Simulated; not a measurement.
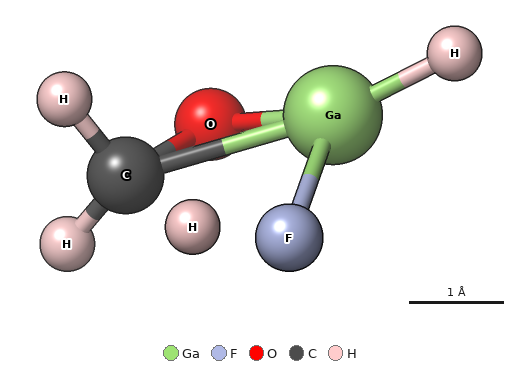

*The input geometry (ball-and-stick view, seen at a tilt). Sticks mark near contacts.*

**CH₄FGaO: geometry relaxation (part 1 of 2)**

System: CH₄FGaO.
Method: UKS r2SCANh-D4/def2-SVP.

The input holds or restrains some coordinates. It belongs to a series of runs on one base structure; here: pulled along the bonds that form and break, towards end B.

## Input
```yaml
crystal:
  periodic: [false, false, false]
  atoms:
    - { symbol: Ga, position_ang: [-0.5016, -0.7063, 1.0228] }
    - { symbol: F, position_ang: [-1.0473, -1.1009, -0.9913] }
    - { symbol: O, position_ang: [0.8974, 0.265, 0.9526] }
    - { symbol: C, position_ang: [0.6533, 0.6775, -0.4272] }
    - { symbol: H, position_ang: [-0.2101, -0.2141, -1.0481] }
    - { symbol: H, position_ang: [-1.6596, -1.3435, 1.81] }
    - { symbol: H, position_ang: [0.2383, 1.6954, -0.4052] }
    - { symbol: H, position_ang: [1.6295, 0.7269, -0.9137] }
magnetization:
  spin_polarized: true
basis:
  gaussian: { orbitals: def2-SVP }
hamiltonian:
  xc: r2scanh
  dispersion: d4
relax:
  f_tol: 0.15
  max_steps: 25
  restrain:
    - { distance: [4, 1], at: 0.88, k: 30.0 }
    - { distance: [0, 3], at: 1.98, k: 30.0 }
    - { distance: [0, 1], at: 3.09, k: 30.0 }
    - { distance: [4, 3], at: 2.37, k: 30.0 }
```

Hardware: 4 threads of Arm Neoverse N1, 98 GiB of memory available, shared host.

Command:
```bash
dft run input.yaml --threads 4 --pin off --max-ram 5120MiB --backend cpu --events-out ev --progress --plain --runs-dir out
```

## Output
```
The last accepted step is kept in [file] (removed where the run ends without a failure and the disk answers)
Engine: dft, aarch64-unknown-linux-gnu
Functional definition: r2SCANh
  parameter a = 0.1
  parameter k0 = 0.174
  parameter k1 = 0.065
  parameter a1 = 4.9479
  exchange = (1 - a)*r2scan_x(k0 = k0, k1 = k1, a1 = a1) + a*exact_x
  correlation = r2scan_c
1007 factors; integrals over basis functions are off by at most 3.0e-4 eV
mean field evaluation 1: about -58220.7157 eV, gradient 4.2e1 eV
mean field evaluation 2: about -58176.4259 eV, gradient 1.1e2 eV
mean field evaluation 4: about -58227.4392 eV, gradient 8.3e0 eV
mean field evaluation 8: about -58227.6734 eV, gradient 1.6e-1 eV
mean field evaluation 16: about -58227.6735 eV, gradient 5.5e-5 eV
mean field -58227.67350550 eV, -2139.8275331924 hartree, gradient 5.5e-5 eV, S^2 0.000000; 0 other end points of the search recorded, 0 dependent functions left out
the calculation of the forces begins
reference -58227.67351803 eV, -2139.8275336529 hartree; 29, 29 occupied and 65, 65 virtual orbitals, 1007 factors
relax step   1: F+E_penalty+E_count = -58227.70619894 eV  Δ(F+E_penalty+E_count) = +0.000e0 eV  max|allowed force component| = 2.471e0 eV/Å  E_restraint = 31.88643983 eV  max|allowed force component, restraints' pulls added| = 2.597e1 eV/Å  Δτ_max = 0.0000 Å  (29 SCF iters, accepted)
  distance H 4 - F 1 = 1.2209 Å
  distance Ga 0 - C 3 = 2.3133 Å
  distance Ga 0 - F 1 = 2.1237 Å
  distance H 4 - C 3 = 1.3878 Å
these checks for a lower state are left out or cut short: starts, cluster_reference, orbital_swaps, neighbouring_geometries, increment
1007 factors; integrals over basis functions are off by at most 3.8e-4 eV
mean field -58226.42430652 eV, -2139.7816259766 hartree, gradient 6.9e-5 eV, S^2 0.000000; 0 other end points of the search recorded, 0 dependent functions left out
[... from here on the field's lines of each further geometry are left out, up to the last ...]
relax step   2: F+E_penalty+E_count = -58226.45744350 eV  Δ(F+E_penalty+E_count) = +1.249e0 eV  max|allowed force component| = 2.935e0 eV/Å  E_restraint = 15.53091054 eV  max|allowed force component, restraints' pulls added| = 1.724e1 eV/Å  Δτ_max = 0.1947 Å  (35 SCF iters, accepted)
relax step   3: F+E_penalty+E_count = -58225.86475492 eV  Δ(F+E_penalty+E_count) = +5.927e-1 eV  max|allowed force component| = 5.011e0 eV/Å  E_restraint = 5.92022261 eV  max|allowed force component, restraints' pulls added| = 1.104e1 eV/Å  Δτ_max = 0.1948 Å  (43 SCF iters, accepted)
relax step   4: F+E_penalty+E_count = -58226.05790169 eV  Δ(F+E_penalty+E_count) = -1.931e-1 eV  max|allowed force component| = 4.233e0 eV/Å  E_restraint = 0.96329910 eV  max|allowed force component, restraints' pulls added| = 4.670e0 eV/Å  Δτ_max = 0.1947 Å  (41 SCF iters, accepted)
relax step   5: F+E_penalty+E_count = -58227.02259455 eV  Δ(F+E_penalty+E_count) = -9.647e-1 eV  max|allowed force component| = 1.404e0 eV/Å  E_restraint = 0.01852158 eV  max|allowed force component, restraints' pulls added| = 1.766e0 eV/Å  Δτ_max = 0.1947 Å  (35 SCF iters, accepted)
relax step   6: F+E_penalty+E_count = -58227.20205338 eV  Δ(F+E_penalty+E_count) = -1.795e-1 eV  max|allowed force component| = 1.094e0 eV/Å  E_restraint = 0.13741495 eV  max|allowed force component, restraints' pulls added| = 3.096e0 eV/Å  Δτ_max = 0.1931 Å  (34 SCF iters, accepted)
relax step   7: F+E_penalty+E_count = -58227.31434509 eV  Δ(F+E_penalty+E_count) = -1.123e-1 eV  max|allowed force component| = 6.463e-1 eV/Å  E_restraint = 0.03094096 eV  max|allowed force component, restraints' pulls added| = 4.202e-1 eV/Å  Δτ_max = 0.1999 Å  (34 SCF iters, accepted)
relax step   8: F+E_penalty+E_count = -58227.32647016 eV  Δ(F+E_penalty+E_count) = -1.213e-2 eV  max|allowed force component| = 1.310e0 eV/Å  E_restraint = 0.01861989 eV  max|allowed force component, restraints' pulls added| = 6.108e-1 eV/Å  Δτ_max = 0.1304 Å  (35 SCF iters, accepted)
relax step   9: F+E_penalty+E_count = -58227.34283310 eV  Δ(F+E_penalty+E_count) = -1.636e-2 eV  max|allowed force component| = 7.665e-1 eV/Å  E_restraint = 0.02721586 eV  max|allowed force component, restraints' pulls added| = 2.108e-1 eV/Å  Δτ_max = 0.0589 Å  (34 SCF iters, accepted)
relax step  10: F+E_penalty+E_count = -58227.34600552 eV  Δ(F+E_penalty+E_count) = -3.172e-3 eV  max|allowed force component| = 8.031e-1 eV/Å  E_restraint = 0.08498012 eV  max|allowed force component, restraints' pulls added| = 2.840e0 eV/Å  Δτ_max = 0.1888 Å  (36 SCF iters, rejected (line search))
relax step  11: F+E_penalty+E_count = -58227.35369580 eV  Δ(F+E_penalty+E_count) = -1.086e-2 eV  max|allowed force component| = 8.063e-1 eV/Å  E_restraint = 0.02637062 eV  max|allowed force component, restraints' pulls added| = 1.954e-1 eV/Å  Δτ_max = 0.0944 Å  (33 SCF iters, accepted)
relax step  12: F+E_penalty+E_count = -58227.35987065 eV  Δ(F+E_penalty+E_count) = -6.175e-3 eV  max|allowed force component| = 8.872e-1 eV/Å  E_restraint = 0.02402891 eV  max|allowed force component, restraints' pulls added| = 1.710e-1 eV/Å  Δτ_max = 0.1000 Å  (33 SCF iters, accepted)
relax step  13: F+E_penalty+E_count = -58227.36878588 eV  Δ(F+E_penalty+E_count) = -8.915e-3 eV  max|allowed force component| = 6.086e-1 eV/Å  E_restraint = 0.06693248 eV  max|allowed force component, restraints' pulls added| = 2.380e0 eV/Å  Δτ_max = 0.1471 Å  (33 SCF iters, rejected (line search))
relax step  14: F+E_penalty+E_count = -58227.36712976 eV  Δ(F+E_penalty+E_count) = -7.259e-3 eV  max|allowed force component| = 7.925e-1 eV/Å  E_restraint = 0.02536009 eV  max|allowed force component, restraints' pulls added| = 2.404e-1 eV/Å  Δτ_max = 0.0735 Å  (34 SCF iters, accepted)
relax step  15: F+E_penalty+E_count = -58227.37347559 eV  Δ(F+E_penalty+E_count) = -6.346e-3 eV  max|allowed force component| = 4.604e-1 eV/Å  E_restraint = 0.03386196 eV  max|allowed force component, restraints' pulls added| = 7.247e-1 eV/Å  Δτ_max = 0.0744 Å  (35 SCF iters, rejected (line search))
relax step  16: F+E_penalty+E_count = -58227.36772592 eV  Δ(F+E_penalty+E_count) = -5.962e-4 eV  max|allowed force component| = 8.686e-1 eV/Å  E_restraint = 0.02381364 eV  max|allowed force component, restraints' pulls added| = 1.661e-1 eV/Å  Δτ_max = 0.0372 Å  (31 SCF iters, accepted)
relax step  17: F+E_penalty+E_count = -58227.37034333 eV  Δ(F+E_penalty+E_count) = -2.617e-3 eV  max|allowed force component| = 7.850e-1 eV/Å  E_restraint = 0.02522563 eV  max|allowed force component, restraints' pulls added| = 2.296e-1 eV/Å  Δτ_max = 0.0359 Å  (31 SCF iters, accepted)
the calculation of the forces begins
reference -58227.33662869 eV, -2139.8151531979 hartree; 29, 29 occupied and 65, 65 virtual orbitals, 1007 factors
relax step  18: F+E_penalty+E_count = -58227.36808885 eV  Δ(F+E_penalty+E_count) = +2.254e-3 eV  max|allowed force component| = 9.346e-1 eV/Å  E_restraint = 0.02260108 eV  max|allowed force component, restraints' pulls added| = 7.565e-2 eV/Å  Δτ_max = 0.0184 Å  (32 SCF iters, accepted)
```

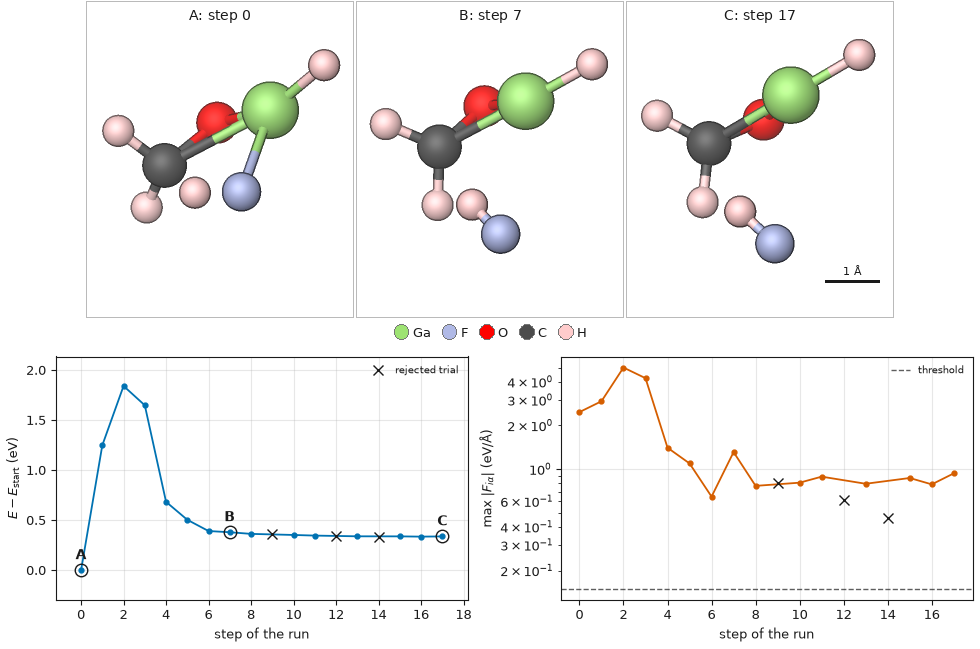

*Frames of the restrained relaxation (ball-and-stick view, seen at a tilt) above the curves, on which the letters mark them (the first geometry is step 0 here and step 1 in the log).*

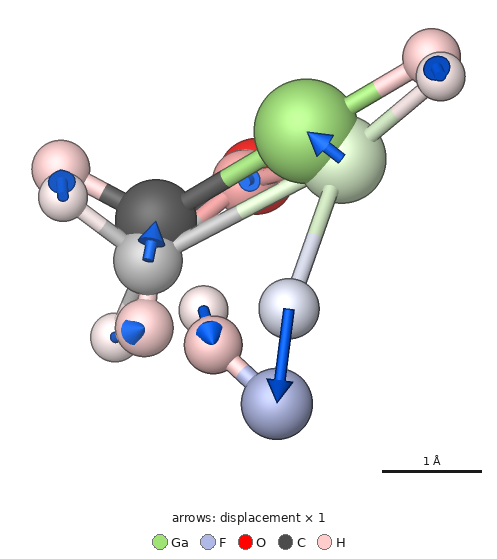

*Start (faint) and end (solid) with the displacements as blue arrows, at true length (ball-and-stick view, seen at a tilt). The two geometries are laid on each other by the best rigid fit.*

Over 17 geometry steps the energy rises by 0.338 eV. The largest force component goes from 2.5 to 0.93 eV/Å. The line search rejected the trial steps at points 9, 12, 14 (counted from 0) and went back. The atom that moves furthest after the best rigid fit is F2 (0.98 Å). Largest moves by element: F 0.98 Å, H 0.71 Å, Ga 0.46 Å, C 0.44 Å, O 0.32 Å. Among the contacts that change: Ga1–F2 2.124 → 3.084 Å, Ga1–C4 2.313 → 1.961 Å, F2–H5 1.221 → 0.914 Å, Ga1–O3 1.705 → 1.845 Å. New bonds form: F2–H5 (1.22 → 0.91 Å). Among the angles that change: O3–Ga1–H6 151.0° → 125.6°, Ga1–O3–C4 93.6° → 72.6°, Ga1–C4–H8 138.8° → 121.1°. (Atoms are counted from 1 in the order of the input.)

```
  distance H 4 - F 1 = 0.9135 Å
  distance Ga 0 - C 3 = 1.9614 Å
  distance Ga 0 - F 1 = 3.0842 Å
  distance H 4 - C 3 = 2.3715 Å
1007 factors; integrals over basis functions are off by at most 4.9e-4 eV
mean field -58227.33661671 eV, -2139.8151527577 hartree, gradient 5.1e-5 eV, S^2 0.000000; 1 other end points of the search recorded, 0 dependent functions left out
the calculation of the forces begins
reference -58227.33662869 eV, -2139.8151531979 hartree; 29, 29 occupied and 65, 65 virtual orbitals, 1007 factors
Total energy: -58227.36810083 eV, -2139.8163097778 hartree
Atom 0 at    -0.595330    -0.280728     1.084135 Å, force     0.351894     0.242128    -0.442356 eV/Å
Atom 1 at    -0.702911    -1.393622    -1.790227 Å, force    -0.008202    -0.892514    -0.149713 eV/Å
Atom 2 at     1.182942     0.208003     1.120233 Å, force    -0.049997     0.014451    -0.071936 eV/Å
Atom 3 at     0.602004     0.804390    -0.027663 Å, force    -0.251489    -0.313590     0.418904 eV/Å
Atom 4 at    -0.689208    -0.525137    -1.507178 Å, force    -0.006172     0.934600     0.286308 eV/Å
Atom 5 at    -1.299841    -1.143776     2.126717 Å, force    -0.012955     0.005094    -0.009354 eV/Å
Atom 6 at     0.523254     1.902300    -0.012613 Å, force    -0.029526     0.012698    -0.007765 eV/Å
Atom 7 at     0.978990     0.428571    -0.993504 Å, force     0.006446    -0.002867    -0.024088 eV/Å
Dipole moment:    -0.446422     0.256806     0.088775 e Å
```

## Trajectory as extended XYZ (Å, eV, eV/Å), 18 frames, from step=1 to step=18
```
8
Properties=species:S:1:pos:R:3:forces:R:3 step=1 energy=-58227.70620
Ga   -0.5016   -0.7063    1.0228   -2.0907  -1.4864  -1.4832
F    -1.0473   -1.1009   -0.9913   -0.8567  -1.2764   2.0012
O     0.8974    0.2650    0.9526    0.6309   0.2188   0.4620
C     0.6533    0.6775   -0.4272   -0.5078  -0.1474  -1.5672
H    -0.2101   -0.2141   -1.0481    2.3137   2.4714   0.9117
H    -1.6596   -1.3435    1.8100    0.2738   0.0509  -0.0104
H     0.2383    1.6954   -0.4052    0.0378   0.1910  -0.0358
H     1.6295    0.7269   -0.9137    0.1990  -0.0219  -0.2784
```

Cost: the r2SCANh-D4/def2-SVP relaxation behind this (8 atoms in its input) took 1.8 min of wall time on 4 threads of Arm Neoverse N1. The machine was shared, and the program was a development build.
